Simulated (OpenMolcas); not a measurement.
# triplet BH3: levels of theory compared

We compute a comparison of 4 runs (ROHF/3-21G, U-r2SCAN/3-21G, ROMP2/3-21G, ROCCSD(T)/3-21G) of triplet BH3. 

The results are computed with OpenMolcas 26.06.

### Step 1. The molecule

BH3 has 4 atoms, charge 0, and is taken as a triplet. SMILES of the parent species: `B`. The shape is that of a PBE0-D4/def2-TZVP optimisation. That shape belongs to the parent species and isn't relaxed for this state.

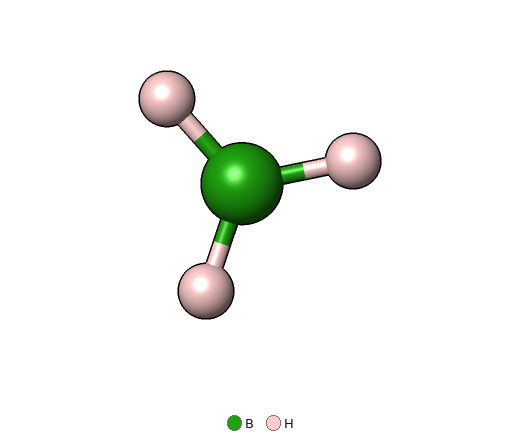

The structure, seen from a chosen angle (boron green, hydrogen pink).

### Step 2. A single-point energy at ROHF/3-21G (run 1)

Contents of step1.input:

```
&GATEWAY
BASLIB=$CurrDir
COORD
4
bohr
B      0.02626719    -0.02853486    -0.00963760
H      1.85608900     0.72130846     1.07487622
H     -0.52194236    -2.21438107     0.08125822
H     -1.25553404     1.40765699    -1.18466931
BASIS=3-21G
GROUP=NoSym
&SEWARD
&SCF
UHF
SPIN=3
PRORBITALS=1 1
&RASSCF
FILEORB=$Project.UnaOrb
SPIN=3
NACTEL=2 0 0
INACTIVE=3
RAS2=2
OUTORBITALS=Canonical
ORBLISTING=Nothing
```

The basis set 3-21G is read from a file made from the Basis Set Exchange's data (not shown).

The run is started by

```sh
$ export MOLCAS_MEM=1860
$ pymolcas step1.input > step1.log
```

The log of the run:

```text
--- Start Module: gateway ---
[...]
--- Stop Module: gateway /rc=_RC_ALL_IS_WELL_ ---
[...]
      Basis functions           15
[...]
--- Start Module: scf ---
[...]
       Convergence after  33 Iterations
[...]
::    Total SCF energy                                -26.0371894406
[...]
      Total spin, S                                     1.0025015049
[...]
--- Stop Module: scf /rc=_RC_ALL_IS_WELL_ ---
--- Start Module: rasscf ---
[...]
      Number of active orbitals                  2
[...]
      Spin quantum number                      1.0
[...]
      Active orbitals                            2
[...]
      Number of CSFs                             1
[...]
      Number of root(s) required                 1
[...]
      Convergence after 10 iterations
[...]
      printout of CI-coefficients larger than  0.05 for root  1
      energy=     -26.034468
      conf/sym  11     Coeff  Weight
             1  uu   1.00000 1.00000
      Natural orbitals and occupation numbers for root  1
      sym 1:   1.000000   1.000000
      ************************************************************************************************************************
      *                                                    Final results                                                     *
[...]
::    RASSCF root number  1 Total energy:    -26.03446756
[...]
      Total electronic charge=    8.000000
      Total            charge=   -0.000000
[...]
      Dipole Moment (debye):
      Origin of the operator (angstrom)=    0.0139   -0.0151   -0.0051
                   X=  1.3357E+00               Y=  5.4817E-01               Z=  7.9173E-01           Total=  1.6467E+00
      Quadrupole Moment (debye*angstrom):
[...]
--- Stop Module: rasscf /rc=_RC_ALL_IS_WELL_ ---
[...]
```

Run time: 2.5 s. Hardware: 1 thread of Arm Neoverse V2, shared host; peak memory 0.37 GiB.

### Step 3. The energy at U-r2SCAN/3-21G (run 2)

Contents of calc.inp:

```
&gateway
  baslib=$CurrDir
  coord
  4
  bohr
  B      0.02626719    -0.02853486    -0.00963760
  H      1.85608900     0.72130846     1.07487622
  H     -0.52194236    -2.21438107     0.08125822
  H     -1.25553404     1.40765699    -1.18466931
  basis=3-21G
  group=NoSym

&seward
  gridinput
  Grid=UltraFine
  End of Grid

&scf
  uhf
  spin=3
  ksdft=2
  1.0 MGGA_X_R2SCAN
  1.0 MGGA_C_R2SCAN
  thresholds=1e-10 1e-07 1e-07 1e-05
  prorbitals=1 1
```

The basis set 3-21G is read from a file made from the Basis Set Exchange's data (not shown).

The run is started by

```sh
$ export MOLCAS_MEM=1860
$ pymolcas calc.inp > calc.log
```

The log of the run:

```text
--- Start Module: gateway ---
[...]
--- Stop Module: gateway /rc=_RC_ALL_IS_WELL_ ---
--- Start Module: seward ---
[...]
      Basis functions           15
--- Stop Module: seward /rc=_RC_ALL_IS_WELL_ ---
--- Start Module: scf ---
[...]
       Convergence after  32 Iterations
[...]
::    Total KS-DFT energy                             -26.2402399110
[...]
      Total spin, S                                     1.0017369297
[...]
      Total electronic charge=    8.000000
      Total            charge=   -0.000000
[...]
      Dipole Moment (debye):
      Origin of the operator (angstrom)=    0.0139   -0.0151   -0.0051
                   X= -4.1592E-01               Y=  4.6610E-01               Z= -3.8104E-01           Total=  7.3173E-01
      Quadrupole Moment (debye*angstrom):
[...]
--- Stop Module: scf /rc=_RC_ALL_IS_WELL_ ---
[...]
```

Run time: 13 s. Hardware: 1 thread of Arm Neoverse V2, shared host; peak memory 0.37 GiB.

### Step 4. The energy at ROMP2/3-21G (run 3)

Contents of calc.input:

```
>>> EXPORT MOLCAS_PRINT=2
&GATEWAY
BasLib=$CurrDir
Coord
4
bohr
B      0.02626719    -0.02853486    -0.00963760
H      1.85608900     0.72130846     1.07487622
H     -0.52194236    -2.21438107     0.08125822
H     -1.25553404     1.40765699    -1.18466931
Basis=3-21G
Group=NoSym
&SEWARD
&SCF
UHF
Spin=3
Thresholds=1e-10 1e-07 1e-07 1e-05
PrOrbitals=1 1
&RASSCF
FileOrb=$Project.UnaOrb
Spin=3
Nactel=2 0 0
Inactive=3
Ras2=2
OutOrbitals=Canonical
OrbListing=Nothing
&CASPT2
IPEA=0.0
Frozen=1
```

The basis set 3-21G is read from a file made from the Basis Set Exchange's data (not shown).

The run is started by

```sh
$ export MOLCAS_MEM=1860
$ pymolcas calc.input > calc.log
```

The log of the run:

```text
--- Start Module: gateway ---
[...]
--- Stop Module: gateway /rc=_RC_ALL_IS_WELL_ ---
[...]
      Basis functions           15
[...]
       Convergence after  36 Iterations
[...]
::    Total SCF energy                                -26.0371894406
[...]
      Total spin, S                                     1.0025014325
[...]
--- Start Module: rasscf ---
[...]
      Number of active orbitals                  2
[...]
      Spin quantum number                      1.0
[...]
      Active orbitals                            2
[...]
      Number of CSFs                             1
[...]
      Number of root(s) required                 1
[...]
      Convergence after 10 iterations
[...]
      printout of CI-coefficients larger than  0.05 for root  1
      energy=     -26.034468
      conf/sym  11     Coeff  Weight
             1  uu   1.00000 1.00000
      Natural orbitals and occupation numbers for root  1
      sym 1:   1.000000   1.000000
      ************************************************************************************************************************
      *                                                    Final results                                                     *
[...]
::    RASSCF root number  1 Total energy:    -26.03446756
[...]
      Total electronic charge=    8.000000
      Total            charge=   -0.000000
[...]
      Dipole Moment (debye):
      Origin of the operator (angstrom)=    0.0139   -0.0151   -0.0051
                   X=  1.3358E+00               Y=  5.4798E-01               Z=  7.9180E-01           Total=  1.6467E+00
      Quadrupole Moment (debye*angstrom):
[...]
--- Stop Module: rasscf /rc=_RC_ALL_IS_WELL_ ---
[...]
      E2 (Variational):          -0.0560769533
      Total energy:             -26.0905445125
[...]
      Reference weight:           0.97081
[...]
::    CASPT2 Root  1     Total energy:    -26.09054451
[...]
```

Wall time 2.7 s (1 thread of Arm Neoverse V2, shared host); peak memory 0.37 GiB.

### Step 5. The energy at ROCCSD(T)/3-21G (run 4)

Contents of calc.inp:

```
>>> EXPORT MOLCAS_PRINT=2

&GATEWAY
 BasLib
 $CurrDir
 Coord
 4
 bohr
 B      0.02626719    -0.02853486    -0.00963760
 H      1.85608900     0.72130846     1.07487622
 H     -0.52194236    -2.21438107     0.08125822
 H     -1.25553404     1.40765699    -1.18466931
 Basis
 3-21G
 Group
 NoSym

&SEWARD

&SCF
 UHF
 Spin
 3
 Thresholds
 1e-10 1e-07 1e-07 1e-05
 PrOrbitals
 1 1

&RASSCF
 FileOrb
 $Project.UnaOrb
 Spin
 3
 Nactel
 2 0 0
 Inactive
 3
 Ras2
 2
 OutOrbitals
 Canonical
 OrbListing
 Nothing

&MOTRA
 JobIph
 Frozen
 1

&CCSDT
 CCT
 Triples
 3
 Iterations
 80
 Accuracy
 1e-08
 Extrapolation
 5 4
```

The basis set 3-21G is read from a file made from the Basis Set Exchange's data (not shown).

The run is started by

```sh
$ export MOLCAS_MEM=1860
$ pymolcas calc.inp > calc.log
```

The log of the run:

```text
--- Start Module: gateway ---
[...]
--- Stop Module: gateway /rc=_RC_ALL_IS_WELL_ ---
[...]
      Basis functions           15
[...]
       Convergence after  36 Iterations
[...]
::    Total SCF energy                                -26.0371894406
[...]
      Total spin, S                                     1.0025014325
[...]
      Number of active orbitals                  2
[...]
      Spin quantum number                      1.0
[...]
      Active orbitals                            2
[...]
      Number of CSFs                             1
[...]
      Number of root(s) required                 1
[...]
      Convergence after 10 iterations
[...]
      printout of CI-coefficients larger than  0.05 for root  1
      energy=     -26.034468
      conf/sym  11     Coeff  Weight
             1  uu   1.00000 1.00000
      Natural orbitals and occupation numbers for root  1
      sym 1:   1.000000   1.000000
      ************************************************************************************************************************
      *                                                    Final results                                                     *
[...]
::    RASSCF root number  1 Total energy:    -26.03446756
[...]
      Total electronic charge=    8.000000
      Total            charge=   -0.000000
[...]
      Dipole Moment (debye):
      Origin of the operator (angstrom)=    0.0139   -0.0151   -0.0051
                   X=  1.3358E+00               Y=  5.4798E-01               Z=  7.9180E-01           Total=  1.6467E+00
      Quadrupole Moment (debye*angstrom):
[...]
--- Start Module: motra ---
[...]
      Convergence after                    21  Iterations
      Total energy (diff) :     -26.10725433      -0.00000000
[...]
 METHOD                       : CCSD+T(CCSD)+<T3(1)WT1>+<T3(1)UT2> = CCSD(T)
[...]
       CCSD     =       -26.1072543259413
[...]
```

Wall time 2.8 s (1 thread of Arm Neoverse V2, shared host); peak memory 0.37 GiB.

### Step 6. The series

| run | level | integration grid | SCF convergence threshold | energy (Eh) | wall time |
| --- | --- | --- | --- | --- | --- |
| 1 | ROHF/3-21G | – | – | -26.034468 | 2.5 s |
| 2 | U-r2SCAN/3-21G | UltraFine | 1e-10 | -26.240240 | 13 s |
| 3 | ROMP2/3-21G | – | 1e-10 | -26.090545 | 2.7 s |
| 4 | ROCCSD(T)/3-21G | – | 1e-10 | -26.108339 | 2.8 s |

### Step 7. What came out

| quantity | value |
| --- | --- |
| run 4: total energy | -26.10834 Eh |
| run 4: (T) correction | -1.08 mEh |

All runs together took 21 s, the longest 13 s.
